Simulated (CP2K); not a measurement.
# C2H3O (acetyl radical): U-revPBE-D3(BJ)/TZV2P-MOLOPT-PBE-GTH (core potential)

Aim: the vertical doublet–quartet gap of C2H3O (acetyl radical) at U-revPBE-D3(BJ)/TZV2P-MOLOPT-PBE-GTH (core potential), from 2 runs. 

Program for the calculation: CP2K 2026.2.

### 1 The molecule

The species is C2H3O (6 atoms), meant as a doublet with charge 0. SMILES: `C[C]=O`. The coordinates come from a PBE0-D4/def2-TZVP relaxation.

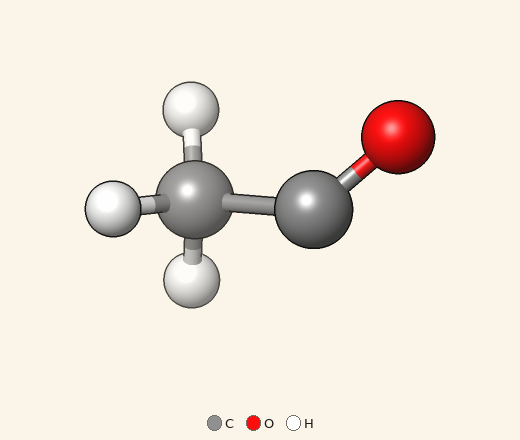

Viewed from a chosen angle; carbon grey, oxygen red, hydrogen white.

### 2 The energy at U-revPBE-D3(BJ)/TZV2P-MOLOPT-PBE-GTH (core potential)

Input file gas.inp:

```
&GLOBAL
  PROJECT gas
  RUN_TYPE ENERGY
  PRINT_LEVEL MEDIUM
&END
&FORCE_EVAL
  METHOD QUICKSTEP
  &DFT
    BASIS_SET_FILE_NAME BASIS_MOLOPT_UZH
    POTENTIAL_FILE_NAME POTENTIAL_UZH
    CHARGE 0
    MULTIPLICITY 2
    SPIN_POLARIZED T
    &QS
      METHOD GPW
      EPS_DEFAULT 1.0E-10
    &END
    &MGRID
      CUTOFF 400
      REL_CUTOFF 50
      NGRIDS 4
    &END
    &POISSON
      PERIODIC NONE
      POISSON_SOLVER MULTIPOLE
    &END
    &SCF
      SCF_GUESS ATOMIC
      EPS_SCF 1.0E-06
      MAX_SCF 50
      &OT ON
        MINIMIZER DIIS
        PRECONDITIONER FULL_ALL
      &END
      &OUTER_SCF
        EPS_SCF 1.0E-06
        MAX_SCF 5
      &END
    &END
    &XC
      &XC_FUNCTIONAL
        &PBE
          PARAMETRIZATION REVPBE
        &END
      &END
      &VDW_POTENTIAL
        POTENTIAL_TYPE PAIR_POTENTIAL
        &PAIR_POTENTIAL
          TYPE DFTD3(BJ)
          PARAMETER_FILE_NAME dftd3.dat
          REFERENCE_FUNCTIONAL revPBE
          R_CUTOFF 15
        &END
      &END
    &END
    &PRINT
      &MOMENTS
        PERIODIC F
        REFERENCE COM
        MAX_MOMENT 1
      &END
      &MO_CUBES
        NLUMO 5
        NHOMO -1
        WRITE_CUBE F
      &END
      &HIRSHFELD OFF
      &END
    &END
  &END
  &SUBSYS
    &CELL
      ABC [angstrom] 8.7 9.4 9.3
      PERIODIC NONE
    &END
    &COORD
      SCALED T
      C    0.48933333   0.56264894   0.48563441
      C    0.49568966   0.42448936   0.56553763
      O    0.59995402   0.37108511   0.62510753
      H    0.39978161   0.62891489   0.53327957
      H    0.60021839   0.61741489   0.48819355
      H    0.45489655   0.54096809   0.37489247
    &END
    &KIND C
      BASIS_SET TZV2P-MOLOPT-PBE-GTH-q4
      POTENTIAL GTH-PBE-q4
    &END
    &KIND O
      BASIS_SET TZV2P-MOLOPT-PBE-GTH-q6
      POTENTIAL GTH-PBE-q6
    &END
    &KIND H
      BASIS_SET TZV2P-MOLOPT-PBE-GTH-q1
      POTENTIAL GTH-PBE-q1
    &END
  &END
&END
```

The run is started by

```console
$ OMP_NUM_THREADS=1 cp2k.psmp -i gas.inp > gas.out 2>&1
```

The program printed:

```text
CP2K| version string:                                       CP2K version 2026.2
[...]
 GLOBAL| Method name                                                        CP2K
[...]
 GLOBAL| Run type                                                         ENERGY
[...]
 DFT| Spin unrestricted (spin-polarized) Kohn-Sham calculation               UKS
 DFT| Multiplicity                                                             2
[...]
 DFT| Charge                                                                   0
[...]
 FUNCTIONAL| PBE:
[...]
 QS| Method:                                                                 GPW
[...]
 QS| Density cutoff [a.u.]:                                                200.0
[...]
 QS| Relative density cutoff [a.u.]:                                        25.0
[...]
                             - Atoms:                                          6
[...]
                             - Spherical basis functions:                    129
[...]
 Number of electrons:                                                          9
[...]
     1 OT DIIS     0.15E+00    1.6     0.11982745       -26.5856621202 -2.66E+01
[...]
    34 OT DIIS     0.15E+00    1.8     0.00000084       -29.1710721072 -7.94E-10
  *** SCF run converged in    34 steps ***
[...]
  Overlap energy of the core charge distribution:               0.00000205052780
  Self energy of the core charge distribution:                -72.42401032154672
  Core Hamiltonian energy:                                     21.65063810442365
  Hartree energy:                                              29.64928171976384
  Exchange-correlation energy:                                 -8.03982746289704
  Dispersion energy:                                           -0.00715619748342
  Total energy:                                               -29.17107210721189
[...]
                     Mulliken Population Analysis
 #  Atom  Element  Kind  Atomic population (alpha,beta) Net charge  Spin moment
       1     C        1         2.045376     1.943573     0.011051     0.101803
       2     C        1         2.072036     1.435174     0.492790     0.636862
       3     O        2         3.373079     3.140629    -0.513708     0.232449
       4     H        3         0.485748     0.495385     0.018867    -0.009637
       5     H        3         0.537638     0.489726    -0.027364     0.047912
       6     H        3         0.486123     0.495512     0.018364    -0.009389
 # Total charge and spin        9.000000     8.000000    -0.000000     1.000000
[...]
  Dipole moment [Debye]
    X= -0.6876146E+00 Y=  0.2028760E+01 Z= -0.1345376E+01  Total=      2.5295685
[...]
 WARNING : did not converge in ot_eigensolver
 number of iterations          299  exceeded maximum
 current gradient / target gradient   2.7261872711999179E-004  /    1.0000000000000001E-005
[...]
 WARNING : did not converge in ot_eigensolver
 number of iterations          299  exceeded maximum
 current gradient / target gradient   2.4070930128149064E-004  /    1.0000000000000001E-005
[...]
 HOMO - LUMO gap [eV] :    6.156765
 ENERGY| Total FORCE_EVAL ( QS ) energy [hartree]            -29.171072107211891
[...]
```

Wall time 66 s (1 thread of Arm Neoverse V1, shared host); peak memory 0.86 GiB.

### 3 The quartet at the same level

Input file run.inp:

```
&GLOBAL
 PROJECT run
 RUN_TYPE ENERGY
 PRINT_LEVEL MEDIUM
&END GLOBAL

&FORCE_EVAL
 METHOD QUICKSTEP
 &DFT
  BASIS_SET_FILE_NAME BASIS_MOLOPT_UZH
  POTENTIAL_FILE_NAME POTENTIAL_UZH
  MULTIPLICITY 4
  UNRESTRICTED_KOHN_SHAM T
  &QS
   METHOD GPW
   EPS_DEFAULT 1.0E-10
  &END QS
  &MGRID
   CUTOFF 400
   REL_CUTOFF 50
   NGRIDS 4
  &END MGRID
  &POISSON
   PERIODIC NONE
   POISSON_SOLVER MULTIPOLE
  &END POISSON
  &SCF
   SCF_GUESS ATOMIC
   EPS_SCF 1.0E-06
   MAX_SCF 40
   &OT
    MINIMIZER DIIS
    PRECONDITIONER FULL_ALL
   &END OT
   &OUTER_SCF
    EPS_SCF 1.0E-06
    MAX_SCF 8
   &END OUTER_SCF
  &END SCF
  ! exchange and correlation
  &XC
   &XC_FUNCTIONAL
    &PBE
     PARAMETRIZATION REVPBE
    &END PBE
   &END XC_FUNCTIONAL
   &VDW_POTENTIAL
    POTENTIAL_TYPE PAIR_POTENTIAL
    &PAIR_POTENTIAL
     TYPE DFTD3(BJ)
     PARAMETER_FILE_NAME dftd3.dat
     REFERENCE_FUNCTIONAL revPBE
     R_CUTOFF 15
    &END PAIR_POTENTIAL
   &END VDW_POTENTIAL
  &END XC
  &PRINT
   &MOMENTS
    PERIODIC F
    REFERENCE COM
    MAX_MOMENT 1
   &END MOMENTS
   &MO_CUBES
    NLUMO 1
    NHOMO -1
    WRITE_CUBE F
   &END MO_CUBES
   &HIRSHFELD OFF
   &END HIRSHFELD
  &END PRINT
 &END DFT
 ! structure
 &SUBSYS
  ! box in angstrom
  &CELL
   ABC 8.7 9.4 9.3
   PERIODIC NONE
  &END CELL
  &COORD
   UNIT bohr
   C     -0.2845928     0.6820022    -0.4652506
   C     -0.1800909    -1.7721852     0.9390049
   O      1.5340797    -2.7208277     1.9859132
   H     -1.7568784     1.8591126     0.3720871
   H      1.5384260     1.6548332    -0.4202751
   H     -0.8507547     0.2968760    -2.4114795
  &END COORD
  &TOPOLOGY
   &CENTER_COORDINATES
   &END CENTER_COORDINATES
  &END TOPOLOGY
  &KIND C
   BASIS_SET TZV2P-MOLOPT-PBE-GTH-q4
   POTENTIAL GTH-PBE-q4
  &END KIND
  &KIND O
   BASIS_SET TZV2P-MOLOPT-PBE-GTH-q6
   POTENTIAL GTH-PBE-q6
  &END KIND
  &KIND H
   BASIS_SET TZV2P-MOLOPT-PBE-GTH-q1
   POTENTIAL GTH-PBE-q1
  &END KIND
 &END SUBSYS
&END FORCE_EVAL
```

The run is started by

```console
$ OMP_NUM_THREADS=1 cp2k.psmp -i run.inp > run.out 2>&1
```

The program printed:

```text
CP2K| version string:                                       CP2K version 2026.2
[...]
 GLOBAL| Method name                                                        CP2K
[...]
 GLOBAL| Run type                                                         ENERGY
[...]
 DFT| Spin unrestricted (spin-polarized) Kohn-Sham calculation               UKS
 DFT| Multiplicity                                                             4
[...]
 DFT| Charge                                                                   0
[...]
 FUNCTIONAL| PBE:
[...]
 QS| Method:                                                                 GPW
[...]
 QS| Density cutoff [a.u.]:                                                200.0
[...]
 QS| Relative density cutoff [a.u.]:                                        25.0
[...]
                             - Atoms:                                          6
[...]
                             - Spherical basis functions:                    129
[...]
 Number of electrons:                                                         10
[...]
     1 OT DIIS     0.15E+00    1.6     0.09476777       -26.8914300330 -2.69E+01
[...]
    11 OT DIIS     0.15E+00    1.7     0.00000071       -28.9426324341 -3.00E-09
  *** SCF run converged in    11 steps ***
[...]
  Overlap energy of the core charge distribution:               0.00000205052615
  Self energy of the core charge distribution:                -72.42401032154672
  Core Hamiltonian energy:                                     22.03955954617564
  Hartree energy:                                              29.55567942794772
  Exchange-correlation energy:                                 -8.10670693981530
  Dispersion energy:                                           -0.00715619743321
  Total energy:                                               -28.94263243414572
[...]
                     Mulliken Population Analysis
 #  Atom  Element  Kind  Atomic population (alpha,beta) Net charge  Spin moment
       1     C        1         2.075111     1.943708    -0.018819     0.131402
       2     C        1         2.638202     0.985033     0.376765     1.653169
       3     O        2         3.702880     2.679839    -0.382719     1.023041
       4     H        3         0.518432     0.462939     0.018629     0.055493
       5     H        3         0.545605     0.465268    -0.010873     0.080337
       6     H        3         0.519770     0.463212     0.017017     0.056558
 # Total charge and spin       10.000000     7.000000     0.000000     3.000000
[...]
  Dipole moment [Debye]
    X= -0.2777879E+00 Y=  0.1467735E+01 Z= -0.9123184E+00  Total=      1.7503536
[...]
 WARNING : did not converge in ot_eigensolver
 number of iterations          299  exceeded maximum
 current gradient / target gradient   1.2414704659857612E-004  /    1.0000000000000001E-005
[...]
 WARNING : did not converge in ot_eigensolver
 number of iterations          299  exceeded maximum
 current gradient / target gradient   5.2246801832385862E-005  /    1.0000000000000001E-005
[...]
 HOMO - LUMO gap [eV] :    1.227633
 ENERGY| Total FORCE_EVAL ( QS ) energy [hartree]            -28.942632434145722
[...]
```

Wall time 93 s (1 thread of Arm Neoverse V1, shared host); peak memory 0.86 GiB.

### 4 Summary of results

At U-revPBE-D3(BJ)/TZV2P-MOLOPT-PBE-GTH (core potential):

```
                                        quantity          value
                           doublet: total energy   -29.17107 Eh
                          doublet: dipole moment         2.53 D
     doublet: HOMO energy (highest over α and β)       -4.18 eV
      doublet: LUMO energy (lowest over α and β)       -2.38 eV
                      doublet: dispersion energy  -18.79 kJ/mol
                                   doublet: ⟨S²⟩          0.752
                           quartet: total energy   -28.94263 Eh
                          quartet: dipole moment         1.75 D
     quartet: HOMO energy (highest over α and β)       -2.26 eV
                      quartet: dispersion energy  -18.79 kJ/mol
                                   quartet: ⟨S²⟩          3.756
vertical energy of the quartet above the doublet       6.216 eV
```

At this shape the quartet lies 6.22 eV (600 kJ/mol) above the doublet.
